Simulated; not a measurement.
TiB3: geometry relaxation (part 1 of 2)

System: TiB3 (P4/mmm, 4 atoms in the cell).
Method: DFT PBE, scalar-relativistic, plane waves, PAW, no spin polarisation.

The structure was made by swapping elements on the sites of another compound; it need not be a known phase. It belongs to a series of runs on one base structure; here: Cu3Pd type (P4/mmm, No. 123).

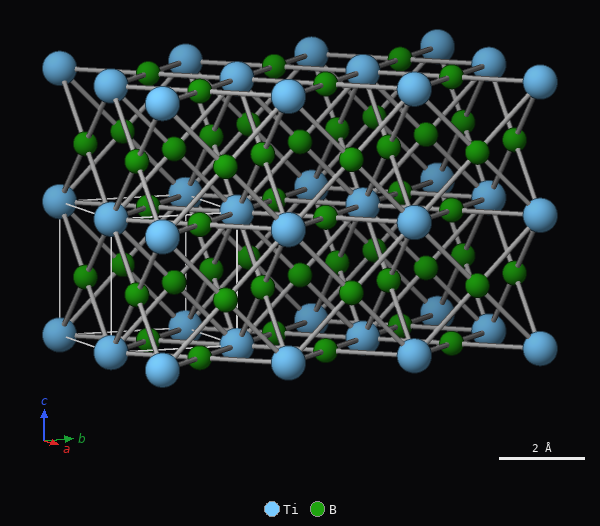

**Figure 1.** The starting structure (ball-and-stick view of the cell of the calculation, repeated 2 × 3 × 2, seen slightly off an axis).

Input file:
```yaml
crystal:
  lattice:
    - [3.2009341651, 0.0, 0.0]
    - [0.0, 3.2009341651, 0.0]
    - [0.0, 0.0, 3.1680330295]
  atoms:
    - { symbol: Ti, position: [0.0, 0.0, 0.0] }
    - { symbol: B, position: [0.0, 0.5, 0.5] }
    - { symbol: B, position: [0.5, 0.0, 0.5] }
    - { symbol: B, position: [0.5, 0.5, 0.0] }
basis:
  ecutwfc: 420
kpoints:
  mp_grid: { grid: [14, 14, 14] }
hamiltonian:
  xc: pbe
scf:
  occupations: { method: gaussian, width: 0.1 }
output:
  forces: true
  stress: true
  eigenvalues: true
  write_density: true
  write_potential: true
  elf: true
  volumetric_format: npy
relax:
  adjacent_minimum: "off"
  f_tol: 0.01
  max_steps: 80
  cell: { stress_tol: 0.05 }
```

Run on 1 thread of Arm Neoverse V2, 24 GiB of memory available, shared host.

Command:
```bash
dft run input.yaml --threads 1 --pin off --max-ram 2560MiB --backend cpu --events-out ev --progress --plain --runs-dir out
```

What the program printed:
```
Engine: dft, aarch64-unknown-linux-gnu
Pseudopotentials: kind: paw
Pseudopotential: Ti, paw, valence charge 12, recommended cutoff 420 eV (normal), Ti.paw
Pseudopotential: B, paw, valence charge 3, recommended cutoff 420 eV (normal), B.paw
Functional definition: PBE
  parameter kappa = 0.804
  parameter beta = 0.06672455060314922
  exchange = pbe_x(kappa = kappa, mu = beta*pi^2/3)
  correlation = pbe_c(beta = beta)
Crystal: 4 atoms, lattice volume = 32.460 Å³
Basis set: ecut = 420 eV, 619 PW (Γ), exchange–correlation on 48×48×48 points (8 copies of the dense FFT grid, shifted against one another)
Bands: 15, of which v1, the nominal top of the filled ones, is band 11 counted from 1 (10 counted from 0)
Symmetry: 16 space group operations
Space group: P4/mmm (ITA 123), of the structure as read, at distance tolerance 3.2e-5 Å
k-points: 288 of 2744
Non-local potential: Ti, projectors of the file, l = 0: 3, l = 1: 2, l = 2: 3, l = 3: 1
Non-local potential: B, projectors of the file, l = 0: 2, l = 1: 2, l = 2: 1
PAW form: soft (Blöchl's): semilocal exchange-correlation on the pseudo side does not see the compensation charge
PAW one-centre angular grid: Ti, 590 points (default); XC on 64 Gauss nodes
PAW one-centre angular grid: B, 110 points (default); XC on 64 Gauss nodes
Initial density: superposition of atomic densities (neutral atoms: chi_scale 0, normalization atom), corrected by the library's trained network
Initial wavefunctions: pseudopotential atomic-orbital guess
Functional: x = pbe(κ = 0.804, μ = 0.2195149727645171), c = pbe(β = 0.06672455060314922)
SCF iter   1: F=—  HF=-2966.567685 eV  |F-HF|=—  |Δ(HF+E_count)|=         —  Δρ=5.02e-3  dr2=6.52e-3  ethr=1.77e-3  ⟨swp⟩=5.0  Hψ=19851  notcnv=0
preconditioner: auto → none  [metal: Δε(μ)=0.006 eV  Ē_g=8.469 eV  σ=0.100 eV  W_gap=0.03  n_scr=6 (ndim 8)  ℏωp=23.5 eV  f_vac=0.000  D(μ)=1.40/eV (n_scr^D=18)  sad-step TF]
SCF iter   2: F=—  HF=-2966.567339 eV  |F-HF|=—  |Δ(HF+E_count)|=   3.46e-4  Δρ=2.93e-3  dr2=2.47e-3  ethr=3.11e-5  ⟨swp⟩=1.0  Hψ=6640  notcnv=0
SCF iter   3: F=—  HF=-2966.567032 eV  |F-HF|=—  |Δ(HF+E_count)|=   3.07e-4  Δρ=1.90e-4  dr2=7.25e-6  ethr=1.18e-5  ⟨swp⟩=2.1  Hψ=5269  notcnv=0
SCF iter   4: F=—  HF=-2966.567024 eV  |F-HF|=—  |Δ(HF+E_count)|=   8.11e-6  Δρ=3.26e-5  dr2=2.62e-7  ethr=3.45e-8  ⟨swp⟩=2.0  Hψ=6204  notcnv=0
iter 5 did not close the SCF: its close was put off for the readings that it lacked (scf_convergence_deferred on its scf_iter line)
SCF iter   5: F=-2966.567024 eV  HF=-2966.567024 eV  |F-HF|=2.99e-10  |Δ(HF+E_count)|=   1.37e-9  Δρ=4.13e-6  dr2=2.15e-9  ethr=1.25e-9  ⟨swp⟩=2.1  Hψ=6349  notcnv=0
SCF iter   6: F=-2966.567024 eV  HF=-2966.567024 eV  |F-HF|=1.82e-12  |Δ(HF+E_count)|=  6.68e-10  Δρ=6.96e-7  dr2=8.19e-11  ethr=1.03e-11  ⟨swp⟩=4.6  Hψ=20859  notcnv=0
SCF 1 converged in 6 iterations: F = -2966.567024 eV  dr2 = 8.19e-11
  greatest PAW one-centre occupation: 0.999 electrons in one spin orbital (limit 2), on the Ti atom at site 0 (counted from 0), in its partial waves of l = 0
relax step   1: F+E_penalty+E_count = -2966.56702396 eV  Δ(F+E_penalty+E_count) = +0.000e0 eV  max|allowed force component| = 8.283e-30 eV/Å  Δτ_max = 0.0000 Å  P = -1.785 GPa  Ω = 32.460 Å³  (6 SCF iters, dr2 threshold 1.00e-7 eV, accepted)
Crystal: 4 atoms, lattice volume = 32.287 Å³
Initial density: handed on by an earlier stage of this run
Initial wavefunctions: those handed on with the density
iter 1 solved again at ethr=2.13e-6 eV; its pass at ethr=3.10e-3 eV (dr2=4.47e-4 eV) is discarded
SCF iter   1: F=—  HF=-2966.570978 eV  |F-HF|=—  |Δ(HF+E_count)|=         —  Δρ=1.07e-3  dr2=5.02e-4  ethr=2.13e-6  ⟨swp⟩=2.0  Hψ=26421  notcnv=0
preconditioner: auto → none  [metal: Δε(μ)=0.011 eV  Ē_g=8.529 eV  σ=0.100 eV  W_gap=0.06  n_scr=6 (ndim 8)  ℏωp=23.6 eV  f_vac=0.000  D(μ)=1.33/eV (n_scr^D=6)]
SCF iter   2: F=—  HF=-2966.570827 eV  |F-HF|=—  |Δ(HF+E_count)|=   1.51e-4  Δρ=3.60e-4  dr2=2.09e-5  ethr=2.13e-6  ⟨swp⟩=2.0  Hψ=5973  notcnv=0
SCF iter   3: F=—  HF=-2966.570817 eV  |F-HF|=—  |Δ(HF+E_count)|=   1.01e-5  Δρ=1.14e-4  dr2=1.43e-6  ethr=9.97e-8  ⟨swp⟩=2.3  Hψ=6668  notcnv=0
iter 4 did not close the SCF: its close was put off for the readings that it lacked (scf_convergence_deferred on its scf_iter line)
SCF iter   4: F=-2966.570818 eV  HF=-2966.570818 eV  |F-HF|=6.70e-9  |Δ(HF+E_count)|=   3.59e-7  Δρ=1.12e-5  dr2=1.17e-8  ethr=6.82e-9  ⟨swp⟩=1.4  Hψ=5079  notcnv=0
iter 5 did not close the SCF: its close was put off for the readings that it lacked (scf_convergence_deferred on its scf_iter line)
SCF iter   5: F=-2966.570818 eV  HF=-2966.570818 eV  |F-HF|=2.09e-11  |Δ(HF+E_count)|=   7.05e-9  Δρ=7.32e-7  dr2=5.80e-11  ethr=5.56e-11  ⟨swp⟩=2.3  Hψ=6964  notcnv=0
SCF iter   6: F=-2966.570818 eV  HF=-2966.570818 eV  |F-HF|=9.09e-13  |Δ(HF+E_count)|=  3.00e-11  Δρ=1.34e-7  dr2=3.52e-12  ethr=1.00e-12  ⟨swp⟩=4.0  Hψ=17517  notcnv=0
the search or the solves at the SCF's close seem to have found levels that the self-consistency loop had missed (the run counts 3). By its estimate they hold under 1e-12 electrons; where the run keeps them, the occupations were computed again with them
SCF 2 converged in 6 iterations: F = -2966.570818 eV  dr2 = 3.52e-12
relax step   2: F+E_penalty+E_count = -2966.57081774 eV  Δ(F+E_penalty+E_count) = -3.794e-3 eV  max|allowed force component| = 1.011e-30 eV/Å  Δτ_max = 0.0000 Å  P = -0.579 GPa  Ω = 32.287 Å³  energy of the carried Pulay correction = +2.569e-4 eV  (6 SCF iters, dr2 threshold 4.00e-7 eV, accepted)
Crystal: 4 atoms, lattice volume = 32.206 Å³
iter 1 solved again at ethr=9.33e-8 eV; its pass at ethr=3.10e-3 eV (dr2=1.96e-5 eV) is discarded
SCF iter   1: F=—  HF=-2966.571140 eV  |F-HF|=—  |Δ(HF+E_count)|=         —  Δρ=2.34e-4  dr2=2.07e-5  ethr=9.33e-8  ⟨swp⟩=2.0  Hψ=25845  notcnv=0
preconditioner: auto → none  [metal: Δε(μ)=0.022 eV  Ē_g=8.549 eV  σ=0.100 eV  W_gap=0.12  n_scr=6 (ndim 8)  ℏωp=23.6 eV  f_vac=0.000  D(μ)=1.32/eV (n_scr^D=6)]
SCF iter   2: F=—  HF=-2966.571130 eV  |F-HF|=—  |Δ(HF+E_count)|=   1.00e-5  Δρ=8.58e-5  dr2=1.40e-6  ethr=9.33e-8  ⟨swp⟩=2.1  Hψ=5957  notcnv=0
iter 3 did not close the SCF: its close was put off for the readings that it lacked (scf_convergence_deferred on its scf_iter line)
SCF iter   3: F=-2966.571130 eV  HF=-2966.571130 eV  |F-HF|=2.62e-8  |Δ(HF+E_count)|=   9.97e-8  Δρ=2.13e-5  dr2=6.03e-8  ethr=6.65e-9  ⟨swp⟩=2.3  Hψ=6525  notcnv=0
iter 4 did not close the SCF: its close was put off for the readings that it lacked (scf_convergence_deferred on its scf_iter line)
SCF iter   4: F=-2966.571130 eV  HF=-2966.571130 eV  |F-HF|=4.77e-10  |Δ(HF+E_count)|=   3.07e-8  Δρ=2.52e-6  dr2=8.32e-10  ethr=2.87e-10  ⟨swp⟩=2.6  Hψ=6263  notcnv=0
iter 5 did not close the SCF: its close was put off for the readings that it lacked (scf_convergence_deferred on its scf_iter line)
SCF iter   5: F=-2966.571130 eV  HF=-2966.571130 eV  |F-HF|=5.46e-12  |Δ(HF+E_count)|=  5.88e-10  Δρ=1.86e-7  dr2=9.78e-12  ethr=3.96e-12  ⟨swp⟩=2.5  Hψ=7036  notcnv=0
SCF iter   6: F=-2966.571130 eV  HF=-2966.571130 eV  |F-HF|=9.09e-13  |Δ(HF+E_count)|=    0.00e0  Δρ=4.10e-8  dr2=3.92e-13  ethr=1.00e-12  ⟨swp⟩=3.4  Hψ=15753  notcnv=0
SCF 3 converged in 6 iterations: F = -2966.571130 eV  dr2 = 3.92e-13
relax step   3: F+E_penalty+E_count = -2966.57113003 eV  Δ(F+E_penalty+E_count) = -3.123e-4 eV  max|allowed force component| = 7.889e-31 eV/Å  Δτ_max = 0.0000 Å  P = +0.014 GPa  Ω = 32.206 Å³  energy of the carried Pulay correction = +3.779e-4 eV  (6 SCF iters, dr2 threshold 4.00e-7 eV, accepted)
Initial wavefunctions: pseudopotential atomic-orbital guess (no wavefunctions were taken with the density)
iter 1 solved again at ethr=3.88e-9 eV; its pass at ethr=3.10e-3 eV (dr2=8.14e-7 eV) is discarded
SCF iter   1: F=—  HF=-2966.570790 eV  |F-HF|=—  |Δ(HF+E_count)|=         —  Δρ=6.93e-5  dr2=5.63e-8  ethr=3.88e-9  ⟨swp⟩=3.1  Hψ=33247  notcnv=0
preconditioner: auto → none  [metal: Δε(μ)=0.022 eV  Ē_g=8.549 eV  σ=0.100 eV  W_gap=0.13  n_scr=6 (ndim 8)  ℏωp=23.6 eV  f_vac=0.000  D(μ)=1.32/eV (n_scr^D=6)]
SCF iter   2: F=—  HF=-2966.570787 eV  |F-HF|=—  |Δ(HF+E_count)|=   2.56e-6  Δρ=3.47e-5  dr2=1.37e-8  ethr=2.68e-10  ⟨swp⟩=2.4  Hψ=7186  notcnv=0
SCF iter   3: F=—  HF=-2966.570788 eV  |F-HF|=—  |Δ(HF+E_count)|=   5.52e-7  Δρ=1.42e-6  dr2=1.29e-10  ethr=6.51e-11  ⟨swp⟩=2.1  Hψ=5909  notcnv=0
iter 4 did not close the SCF: its close was put off for the readings that it lacked (scf_convergence_deferred on its scf_iter line)
SCF iter   4: F=-2966.570788 eV  HF=-2966.570788 eV  |F-HF|=1.36e-12  |Δ(HF+E_count)|=  7.03e-10  Δρ=1.40e-7  dr2=2.17e-12  ethr=1.00e-12  ⟨swp⟩=2.8  Hψ=7127  notcnv=0
iter 5 did not close the SCF: its close was put off for the readings that it lacked (scf_convergence_deferred on its scf_iter line)
SCF iter   5: F=-2966.570788 eV  HF=-2966.570788 eV  |F-HF|=9.09e-13  |Δ(HF+E_count)|=  2.27e-12  Δρ=2.20e-8  dr2=4.83e-14  ethr=1.00e-12  ⟨swp⟩=1.0  Hψ=4320  notcnv=0
iter 6 did not close the SCF: its close was put off for the readings that it lacked (scf_convergence_deferred on its scf_iter line)
SCF iter   6: F=-2966.570788 eV  HF=-2966.570788 eV  |F-HF|=4.55e-13  |Δ(HF+E_count)|=  9.09e-13  Δρ=3.88e-9  dr2=3.76e-15  ethr=1.00e-12  ⟨swp⟩=1.0  Hψ=4320  notcnv=0
iter 7 did not close the SCF: its close was put off for the readings that it lacked (scf_convergence_deferred on its scf_iter line)
SCF iter   7: F=-2966.570788 eV  HF=-2966.570788 eV  |F-HF|=1.36e-12  |Δ(HF+E_count)|=    0.00e0  Δρ=8.98e-10  dr2=2.11e-16  ethr=1.00e-12  ⟨swp⟩=1.0  Hψ=4320  notcnv=0
SCF iter   8: F=-2966.570788 eV  HF=-2966.570788 eV  |F-HF|=4.55e-13  |Δ(HF+E_count)|=    0.00e0  Δρ=1.60e-10  dr2=1.11e-18  ethr=1.00e-12  ⟨swp⟩=1.7  Hψ=10192  notcnv=0
SCF 4 converged in 8 iterations: F = -2966.570788 eV  dr2 = 1.11e-18
relax step   4: F+E_penalty+E_count = -2966.57078763 eV  Δ(F+E_penalty+E_count) = +3.424e-4 eV  max|allowed force component| = 1.898e-30 eV/Å  Δτ_max = 0.0000 Å  P = +0.003 GPa  Ω = 32.206 Å³  stress off target by 4.72e-3 GPa  SCF on the basis re-selected at this cell (its energy is not comparable with the rows above)  (8 SCF iters)
```

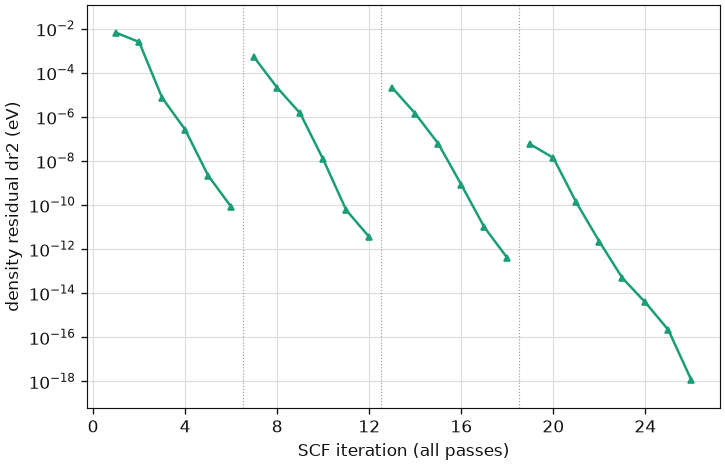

**Figure 2.** Convergence of the self-consistent field: density residual dr2 against the SCF iteration. The dotted lines part the SCF passes of the relaxation: geometry steps, rejected trials and re-solves on a re-selected basis. The passes take 6, 6, 6 and 8 iterations.

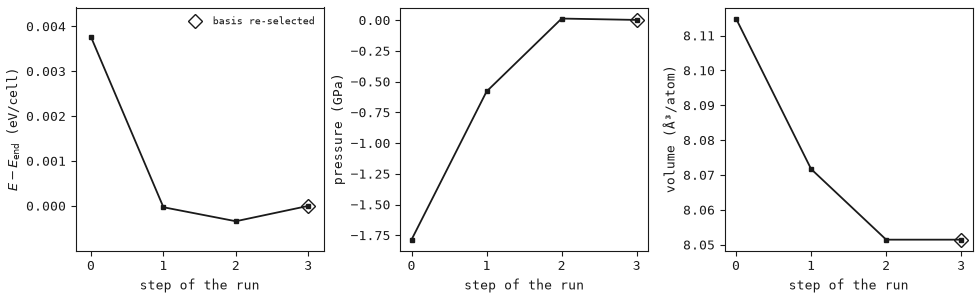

**Figure 3.** Progress of the relaxation, step by step (the first geometry is step 0 here and step 1 in the log).

Time and hardware: the PBE cell relaxation behind this (4 atoms in its input) took 39 s of wall time on one thread of Arm Neoverse V2. The machine was shared with other jobs. The program was a development build.
